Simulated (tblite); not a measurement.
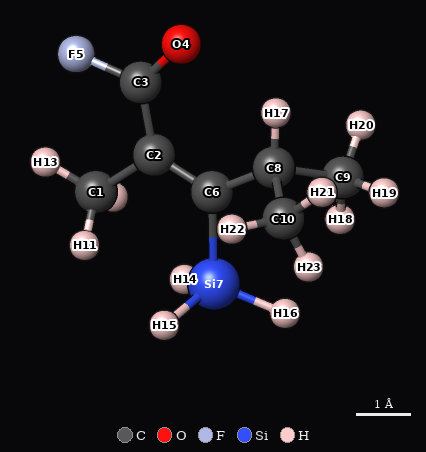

C7H13FOSi, before the relaxation. Style: ball-and-stick. Shown at a tilt.

Computed with GFN2-xTB geometry optimisation, gas phase (tblite 0.8.0).

```xyz
23

C     2.5628    0.3977   -0.0941
C     1.3741   -0.5017    0.1715
C     1.6387   -1.8553    0.6502
O     0.8099   -2.7213    0.9167
F     2.9535   -2.1901    0.8032
C     0.1896    0.0191   -0.0323
Si    0.1546    1.7836   -0.6301
C    -1.0775   -0.6491    0.1637
C    -1.9782   -0.5669   -1.0735
C    -1.8542    0.1627    1.2220
H     2.4419    1.3846    0.3916
H     2.6555    0.5476   -1.1774
H     3.4990   -0.0310    0.2971
H     1.1901    1.8986   -1.6497
H     0.5472    2.5981    0.5540
H    -1.1408    2.1585   -1.1593
H    -1.0869   -1.7020    0.4375
H    -1.7662    0.2870   -1.7115
H    -3.0183   -0.4516   -0.6822
H    -1.9663   -1.5431   -1.6218
H    -2.6892   -0.4802    1.5218
H    -1.1811    0.4444    2.0345
H    -2.2630    1.0374    0.6781
```

> Predict the outcome.

The atom that moves furthest after the best rigid fit is H19 (0.86 Å). By element the largest moves are H 0.86 Å, F 0.59 Å, C 0.19 Å, Si 0.19 Å, O 0.11 Å. Some distances before and after: C1–Si7 2.830 → 3.140 Å, C6–C8 1.446 → 1.504 Å, C6–Si7 1.863 → 1.906 Å, C2–C6 1.310 → 1.351 Å. Among the angles between lasting bonds that change: C6–C8–H17 119.3° → 110.0°, C9–C8–C10 103.3° → 110.9°, C1–C2–C6 116.5° → 123.1°. Among other motions, groups turn about C8–C9 by about 35°, C1–C2 by about 30°. The energy falls by 78.2 kJ/mol in 128 geometry steps. The run took 1 s on 1 thread of Arm Neoverse V2, on a shared host.

The structure at the end:

```xyz
23

C     2.6855    0.2488   -0.0744
C     1.3747   -0.4505    0.1640
C     1.5163   -1.8616    0.5234
O     0.7611   -2.6524    0.9877
F     2.7889   -2.3127    0.2454
C     0.1771    0.1551    0.0112
Si    0.1060    1.9604   -0.5970
C    -1.1340   -0.5416    0.2508
C    -1.8809   -0.7266   -1.0722
C    -1.9832    0.2432    1.2526
H     2.5717    1.3271   -0.0358
H     3.0891   -0.0260   -1.0493
H     3.4152   -0.0489    0.6771
H     0.9268    2.0925   -1.8024
H     0.5919    2.8300    0.4780
H    -1.2555    2.3658   -0.9452
H    -0.9593   -1.5307    0.6753
H    -2.1084    0.2304   -1.5348
H    -2.8146   -1.2550   -0.8947
H    -1.2823   -1.3127   -1.7660
H    -2.8947   -0.3090    1.4694
H    -1.4375    0.3810    2.1834
H    -2.2588    1.2202    0.8636
```

The end point in the same view:

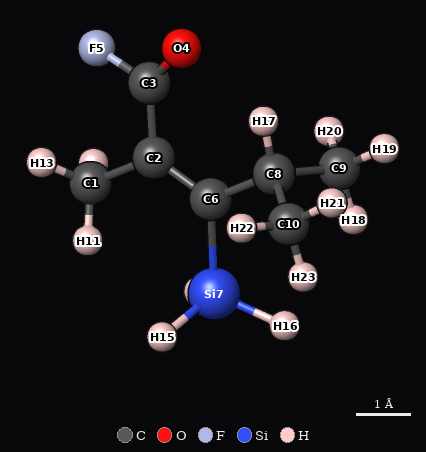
